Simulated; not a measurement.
**Run report: Al31GeP32 (charge −1), single-point calculation (part 1 of 2)**

System: Al31GeP32 (defect cell, 64 atoms in the cell, total charge −1).
Method: DFT, HSE06, PAW, plane waves (unnamed code).

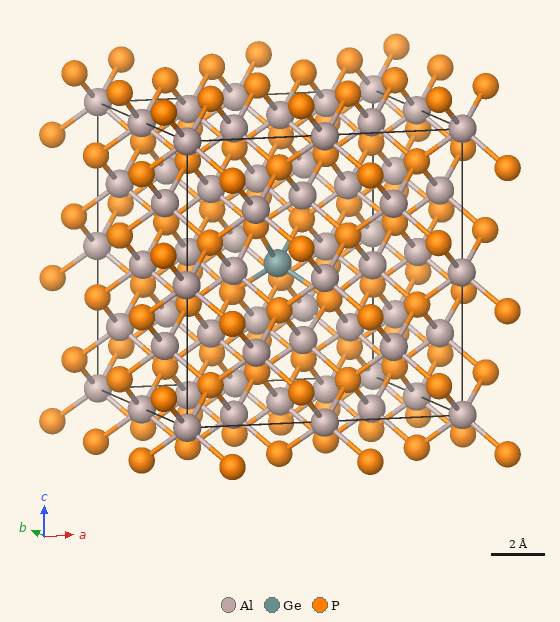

Fig. 1: The structure as given in the input (ball-and-stick view of the cell of the calculation, seen slightly off an axis; bonded neighbours outside the cell are drawn too).

### The input
```yaml
crystal:
  lattice:
    - [10.940000, 0.000000, 0.000000]
    - [0.000000, 10.940000, 0.000000]
    - [0.000000, 0.000000, 10.940000]
  atoms:
    - { symbol: Al, position: [0.000503, 0.000296, 0.000463] }
    - { symbol: Al, position: [0.996567, 0.996490, 0.498892] }
    - { symbol: Al, position: [0.996639, 0.498804, 0.996494] }
    - { symbol: Al, position: [0.001688, 0.500752, 0.501007] }
    - { symbol: Al, position: [0.498887, 0.996445, 0.996657] }
    - { symbol: Al, position: [0.501014, 0.001636, 0.500882] }
    - { symbol: Al, position: [0.500901, 0.500838, 0.001698] }
    - { symbol: Al, position: [0.251535, 0.251302, 0.000347] }
    - { symbol: Al, position: [0.249804, 0.249790, 0.502964] }
    - { symbol: Al, position: [0.249135, 0.750434, 0.999962] }
    - { symbol: Al, position: [0.249401, 0.754636, 0.500046] }
    - { symbol: Al, position: [0.750751, 0.249235, 0.999923] }
    - { symbol: Al, position: [0.754689, 0.249174, 0.500116] }
    - { symbol: Al, position: [0.749625, 0.749697, 0.998164] }
    - { symbol: Al, position: [0.746088, 0.745912, 0.497833] }
    - { symbol: Al, position: [0.251505, 0.000146, 0.251438] }
    - { symbol: Al, position: [0.249330, 0.999866, 0.750652] }
    - { symbol: Al, position: [0.250015, 0.502833, 0.249709] }
    - { symbol: Al, position: [0.249314, 0.499997, 0.754802] }
    - { symbol: Al, position: [0.750600, 0.999948, 0.249290] }
    - { symbol: Al, position: [0.749797, 0.998017, 0.749632] }
    - { symbol: Al, position: [0.754778, 0.499985, 0.249326] }
    - { symbol: Al, position: [0.745879, 0.497847, 0.745880] }
    - { symbol: Al, position: [0.000415, 0.251438, 0.251522] }
    - { symbol: Al, position: [0.999992, 0.249106, 0.750640] }
    - { symbol: Al, position: [0.999907, 0.750672, 0.249276] }
    - { symbol: Al, position: [0.998219, 0.749445, 0.749797] }
    - { symbol: Al, position: [0.503029, 0.249594, 0.249995] }
    - { symbol: Al, position: [0.500019, 0.249378, 0.754729] }
    - { symbol: Al, position: [0.500077, 0.754607, 0.249325] }
    - { symbol: Al, position: [0.497882, 0.745915, 0.745958] }
    - { symbol: Ge, position: [0.486699, 0.486503, 0.486692] }
    - { symbol: P, position: [0.126106, 0.126039, 0.126153] }
    - { symbol: P, position: [0.122759, 0.122598, 0.624302] }
    - { symbol: P, position: [0.122694, 0.624209, 0.122870] }
    - { symbol: P, position: [0.127304, 0.626386, 0.626344] }
    - { symbol: P, position: [0.624323, 0.122693, 0.122683] }
    - { symbol: P, position: [0.626404, 0.127136, 0.626586] }
    - { symbol: P, position: [0.626520, 0.626326, 0.127278] }
    - { symbol: P, position: [0.616848, 0.616766, 0.616669] }
    - { symbol: P, position: [0.376519, 0.376118, 0.127400] }
    - { symbol: P, position: [0.370437, 0.370555, 0.637429] }
    - { symbol: P, position: [0.374467, 0.875797, 0.123985] }
    - { symbol: P, position: [0.375497, 0.877050, 0.625662] }
    - { symbol: P, position: [0.876092, 0.374513, 0.123961] }
    - { symbol: P, position: [0.877038, 0.375229, 0.625734] }
    - { symbol: P, position: [0.874736, 0.874821, 0.123858] }
    - { symbol: P, position: [0.871690, 0.871327, 0.624224] }
    - { symbol: P, position: [0.376254, 0.127240, 0.376439] }
    - { symbol: P, position: [0.374654, 0.123905, 0.876027] }
    - { symbol: P, position: [0.370539, 0.637299, 0.370530] }
    - { symbol: P, position: [0.375419, 0.625649, 0.877018] }
    - { symbol: P, position: [0.876060, 0.123965, 0.374527] }
    - { symbol: P, position: [0.874902, 0.123698, 0.874889] }
    - { symbol: P, position: [0.877187, 0.625572, 0.375380] }
    - { symbol: P, position: [0.871398, 0.624044, 0.871587] }
    - { symbol: P, position: [0.127443, 0.376348, 0.376335] }
    - { symbol: P, position: [0.124056, 0.374325, 0.876052] }
    - { symbol: P, position: [0.124052, 0.875965, 0.374565] }
    - { symbol: P, position: [0.123899, 0.874758, 0.874794] }
    - { symbol: P, position: [0.637453, 0.370392, 0.370540] }
    - { symbol: P, position: [0.625684, 0.375380, 0.877134] }
    - { symbol: P, position: [0.625720, 0.876901, 0.375377] }
    - { symbol: P, position: [0.624152, 0.871533, 0.871474] }
  symmetry: { detect: false }
kpoints:
  mp_grid: { grid: [1, 1, 1], shift: [0.25, 0.25, 0.25] }
hamiltonian:
  xc: hse06
total_charge: -1
scf:
  occupations: { method: fermi_dirac, width: 0.01 }
output:
  forces: true
  eigenvalues: true
  populations: true
  charged_corrections: { epsilon: 9.8 }
  eigenstates: { kpoints: [[0.25, 0.25, 0.25]], e_range: [-6.0, 6.0], localisation: true }
  write_density: true
  write_potential: true
  elf: true
  volumetric_format: npy
```

Run on 8 threads of Arm Neoverse-V2, 18 GiB of memory available, shared host.

Launched with:
```bash
dft run in.yaml --threads 8 --pin off --max-ram 17100MiB --runs-dir r --events-out ev --progress --plain
```

### What the program printed
```
Pseudopotentials: kind: paw
Functional definition: HSE06
  parameter a = 0.25
  parameter omega = 0.11/bohr
  exchange = pbe_x - a*pbe_x_sr(omega) + a*exact_x_sr(omega)
  correlation = pbe_c
Crystal: 64 atoms, lattice volume = 1309.339 Å³
Basis set: ecut = 420 eV, 25677 PW (Γ), exchange–correlation on 150×150×150 points (8 copies of the dense FFT grid, shifted against one another)
Bands: 198, of which v1, the nominal top of the filled ones, is band 134 counted from 1 (133 counted from 0)
Symmetry: 1 space group operations
k-points: 1
Non-local potential: Al, projectors of the file, l = 0: 2, l = 1: 2, l = 2: 1
Non-local potential: Ge, projectors of the file, l = 0: 2, l = 1: 2, l = 2: 3, l = 3: 1
Non-local potential: P, projectors of the file, l = 0: 2, l = 1: 2, l = 2: 2
PAW form: soft (Blöchl's): semilocal exchange-correlation on the pseudo side does not see the compensation charge
PAW frozen core: Al, regenerated for the run's functional, and the local potential with it (the file was generated under x = pbe(κ = 0.804, μ = 0.2195149727645171), c = pbe(β = 0.06672455060314922))
PAW frozen core: Ge, regenerated for the run's functional, and the local potential with it (the file was generated under x = pbe(κ = 0.804, μ = 0.2195149727645171), c = pbe(β = 0.06672455060314922))
PAW frozen core: P, regenerated for the run's functional, and the local potential with it (the file was generated under x = pbe(κ = 0.804, μ = 0.2195149727645171), c = pbe(β = 0.06672455060314922))
PAW one-centre angular grid: Al, 110 points (default); XC on 64 Gauss nodes
PAW one-centre angular grid: Ge, 590 points (default); XC on 64 Gauss nodes
PAW one-centre angular grid: P, 110 points (default); XC on 64 Gauss nodes
Initial density: superposition of atomic densities (neutral atoms scaled as one to the charged cell's electrons: chi_scale 0, normalization atom), corrected by the library's trained network
Initial wavefunctions: pseudopotential atomic-orbital guess
Functional: x = pbe(κ = 0.804, μ = 0.2195149727645171), c = pbe(β = 0.06672455060314922), warm-up for x = pbe(κ = 0.804, μ = 0.2195149727645171) + 0.25 (exact − pbe) at short range (hse, ω = 0.20786987370883472 Å⁻¹), c = pbe(β = 0.06672455060314922); HSE06 as pw.x's `hse` composes it (authors' and Libxc's form: `xc: wpbeh`)
SCF iter   1: F=—  HF=-45170.668544 eV  |F-HF|=—  |Δ(HF+E_count)|=         —  Δρ=5.06e-3  dr2=7.15e-1  ethr=1.77e-3  ⟨swp⟩=13.0  Hψ=1237  notcnv=0
preconditioner: auto → none  [insulator: Δε(μ)=0.599 eV  Ē_g=8.429 eV  σ=0.010 eV  W_gap=1.00  n_scr=202 (ndim 8)  ℏωp=16.5 eV  f_vac=0.000  D(μ)=0.00/eV (n_scr^D=0)]
iter 2 solved again at ethr=2.38e-5 eV; its pass at ethr=2.67e-4 eV (dr2=6.37e-2 eV) is discarded
SCF iter   2: F=—  HF=-45170.499911 eV  |F-HF|=—  |Δ(HF+E_count)|=   1.69e-1  Δρ=1.64e-3  dr2=6.42e-2  ethr=2.38e-5  ⟨swp⟩=18.0  Hψ=1010  notcnv=0
SCF iter   3: F=—  HF=-45170.493305 eV  |F-HF|=—  |Δ(HF+E_count)|=   6.61e-3  Δρ=7.57e-4  dr2=1.99e-2  ethr=2.38e-5  ⟨swp⟩=8.0  Hψ=606  notcnv=0
SCF iter   4: F=—  HF=-45170.491173 eV  |F-HF|=—  |Δ(HF+E_count)|=   2.13e-3  Δρ=2.87e-4  dr2=2.03e-3  ethr=7.41e-6  ⟨swp⟩=11.0  Hψ=576  notcnv=0
SCF iter   5: F=—  HF=-45170.491249 eV  |F-HF|=—  |Δ(HF+E_count)|=   7.64e-5  Δρ=7.39e-5  dr2=1.29e-4  ethr=7.58e-7  ⟨swp⟩=3.0  Hψ=342  notcnv=0
SCF iter   6: F=-45170.491282 eV  HF=-45170.491284 eV  |F-HF|=1.82e-6  |Δ(HF+E_count)|=   3.43e-5  Δρ=2.19e-5  dr2=1.02e-5  ethr=4.81e-8  ⟨swp⟩=4.0  Hψ=460  notcnv=0
SCF 1 stopped early in 6 iterations: F = -45170.491282 eV  dr2 = 1.02e-5
  greatest PAW one-centre occupation: 0.998 electrons in one spin orbital (limit 2), on the Ge atom at site 31 (counted from 0), in its partial waves of l = 2
Initial density: handed on by an earlier stage of this run
Initial wavefunctions: those handed on with the density
Functional: x = pbe(κ = 0.804, μ = 0.2195149727645171) + 0.25 (exact − pbe) at short range (hse, ω = 0.20786987370883472 Å⁻¹), c = pbe(β = 0.06672455060314922); HSE06 as pw.x's `hse` composes it (authors' and Libxc's form: `xc: wpbeh`)
Exchange kernel: α = 0.2500, screened, ω = 0.2079 Å⁻¹, Wigner–Seitz truncation, v(0) = 945.9289 eV·Å³, q-mesh 1×1×1, nearest image of the exchange supercell L = 10.94 Å, pair-density grid 48×48×48, without the augmentation charges, whose exchange is taken in its separable form (sized by the pseudopotential files, 75×75×75 at the most)
Frozen-core exchange: fock
SCF iter   1: F=—  HF=-45202.961190 eV  |F-HF|=—  |Δ(HF+E_count)|=         —  Δρ=2.80e-3  dr2=8.01e-2  ethr=3.82e-8  ⟨swp⟩=15.0  Hψ=1639  notcnv=0
preconditioner: auto → none  [insulator: Δε(μ)=0.679 eV  Ē_g=9.758 eV  σ=0.010 eV  W_gap=1.00  n_scr=202 (ndim 8)  ℏωp=16.5 eV  f_vac=0.000  D(μ)=0.00/eV (n_scr^D=0)]
SCF iter   2: F=—  HF=-45202.923984 eV  |F-HF|=—  |Δ(HF+E_count)|=   3.72e-2  Δρ=1.24e-3  dr2=3.45e-2  ethr=3.82e-8  ⟨swp⟩=6.0  Hψ=893  notcnv=0
SCF iter   3: F=—  HF=-45202.926452 eV  |F-HF|=—  |Δ(HF+E_count)|=   2.47e-3  Δρ=7.03e-4  dr2=6.96e-2  ethr=3.82e-8  ⟨swp⟩=6.0  Hψ=899  notcnv=0
SCF iter   4: F=—  HF=-45202.915236 eV  |F-HF|=—  |Δ(HF+E_count)|=   1.12e-2  Δρ=2.04e-4  dr2=8.51e-3  ethr=3.82e-8  ⟨swp⟩=6.0  Hψ=863  notcnv=0
SCF iter   5: F=—  HF=-45202.995489 eV  |F-HF|=—  |Δ(HF+E_count)|=   8.03e-2  Δρ=4.30e-4  dr2=2.08e-3  ethr=3.82e-8  ⟨swp⟩=6.0  Hψ=908  notcnv=0
SCF iter   6: F=—  HF=-45202.994886 eV  |F-HF|=—  |Δ(HF+E_count)|=   6.03e-4  Δρ=1.17e-4  dr2=4.19e-4  ethr=3.82e-8  ⟨swp⟩=4.0  Hψ=577  notcnv=0
SCF iter   7: F=—  HF=-45202.996699 eV  |F-HF|=—  |Δ(HF+E_count)|=   1.81e-3  Δρ=1.03e-4  dr2=2.25e-4  ethr=3.82e-8  ⟨swp⟩=5.0  Hψ=612  notcnv=0
SCF iter   8: F=-45202.996625 eV  HF=-45202.996643 eV  |F-HF|=1.72e-5  |Δ(HF+E_count)|=   5.59e-5  Δρ=1.80e-5  dr2=2.90e-5  ethr=3.82e-8  ⟨swp⟩=3.0  Hψ=404  notcnv=0
SCF 2 stopped early in 8 iterations: F = -45202.996625 eV  dr2 = 2.90e-5
  Residual-converged pass: ⟨swp⟩=5.0  Hψ=578  notcnv=0  max |occ|·‖R‖ = 6.4e-6 eV (tolerance 6.7e-6 eV)  dr2=3.02e-5  dr2_onsite=3.03e-7  max |Δocc| = 1.1e-20
hybrid outer 1: dexx = +9.227e-2 eV, tail = 7.57e-5 eV
SCF iter   1: F=—  HF=-45202.996574 eV  |F-HF|=—  |Δ(HF+E_count)|=         —  Δρ=1.57e-5  dr2=7.54e-6  ethr=1.41e-7  ⟨swp⟩=8.0  Hψ=560  notcnv=0
preconditioner: auto → none  [insulator: Δε(μ)=0.671 eV  Ē_g=9.767 eV  σ=0.010 eV  W_gap=1.00  n_scr=202 (ndim 8)  ℏωp=16.5 eV  f_vac=0.000  D(μ)=0.00/eV (n_scr^D=0)]
SCF iter   2: F=—  HF=-45202.996574 eV  |F-HF|=—  |Δ(HF+E_count)|=   7.22e-7  Δρ=4.07e-6  dr2=8.80e-7  ethr=2.47e-9  ⟨swp⟩=4.0  Hψ=420  notcnv=0
SCF iter   3: F=—  HF=-45202.996576 eV  |F-HF|=—  |Δ(HF+E_count)|=   1.91e-6  Δρ=4.23e-6  dr2=8.85e-7  ethr=2.29e-10  ⟨swp⟩=6.0  Hψ=587  notcnv=0
SCF iter   4: F=—  HF=-45202.996575 eV  |F-HF|=—  |Δ(HF+E_count)|=   1.66e-7  Δρ=1.27e-6  dr2=6.02e-8  ethr=2.29e-10  ⟨swp⟩=3.0  Hψ=369  notcnv=0
SCF iter   5: F=-45202.996576 eV  HF=-45202.996576 eV  |F-HF|=3.33e-8  |Δ(HF+E_count)|=   7.09e-8  Δρ=9.55e-7  dr2=4.03e-8  ethr=1.81e-11  ⟨swp⟩=8.0  Hψ=598  notcnv=0
SCF 3 converged in 5 iterations: F = -45202.996576 eV  dr2 = 4.03e-8
  Residual-converged pass: ⟨swp⟩=3.0  Hψ=355  notcnv=0  max |occ|·‖R‖ = 2.2e-6 eV (tolerance 2.5e-6 eV)  dr2=4.05e-8  dr2_onsite=7.17e-10  max |Δocc| = 4.9e-23
```

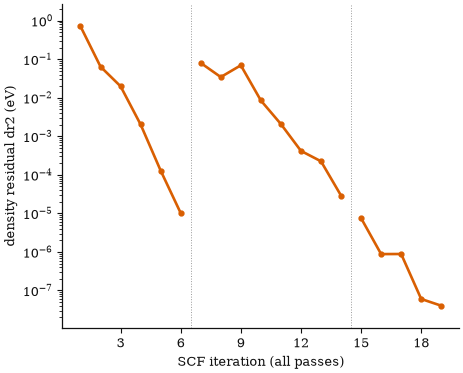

Fig. 2: Convergence of the self-consistent field: density residual dr2 against the SCF iteration. The run starts with a semilocal functional; after that each stretch between dotted lines is one SCF of the hybrid functional between two exact rebuilds of the exchange operator by the outer loop. Early passes are stopped at a loose threshold. The passes take 6, 8 and 5 iterations.
